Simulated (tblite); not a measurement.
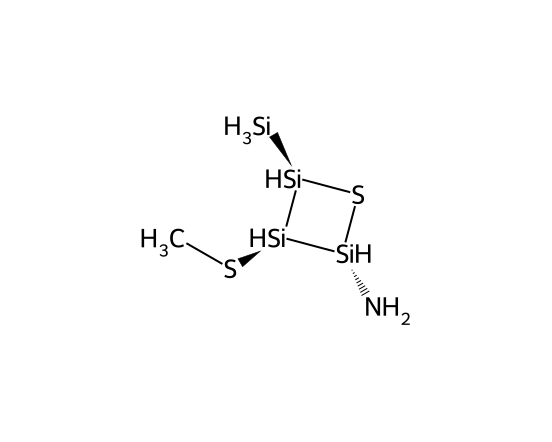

Figure made from data computed with tblite.

2D structure.

Transcribe the drawing into SMILES.

CS[Si@@H]1[Si@@H](N)S[Si@@H]1[SiH3]

What is the molecular formula?

CH11NS2Si4.

An optimisation with GFN2-xTB gave a structure of which point group?

C1.

Timing: the GFN2-xTB harmonic vibrations run behind this (19 atoms in its input) took 1.5 s of wall time on one thread of Arm Neoverse V1, with a peak memory of 0.18 GiB. The host was shared with other jobs.
